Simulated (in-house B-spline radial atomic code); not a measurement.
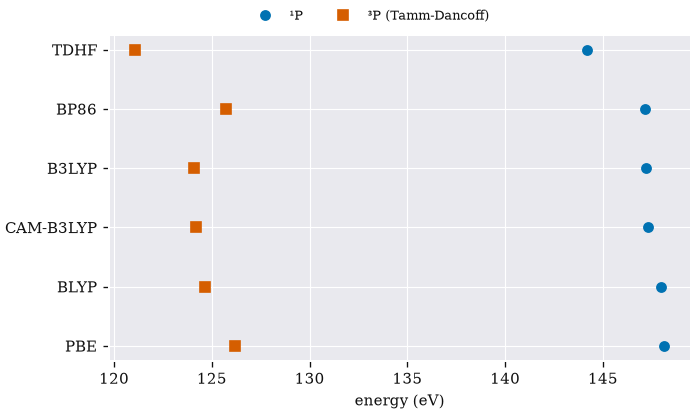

System: Tm³⁹⁺ in [Ar] 3d10 4s2. All runs are linear response, scalar-relativistic (spin-free X2C), without spin-orbit coupling, computed with an in-house B-spline radial code. The plot shows the lowest ¹P (full response) and ³P (Tamm-Dancoff) excitations, 4s→4p, by B3LYP, BLYP, BP86, CAM-B3LYP, PBE and TDHF.

Q: How do the methods compare?

A: The ¹P energy runs from 144.2 eV (TDHF) to 148.1 eV (PBE), the ³P energy from 121.1 eV (TDHF) to 126.2 eV (PBE). The gap between the two (full singlet less Tamm-Dancoff triplet) is smallest for BP86 (21.4 eV) and largest for BLYP (23.3 eV).

Timing: 6 timed runs behind this took 0.5 to 0.9 s of wall time each (median 0.6 s), on one thread of AMD EPYC 9R14 (Zen 4). The hosts were shared with other jobs.
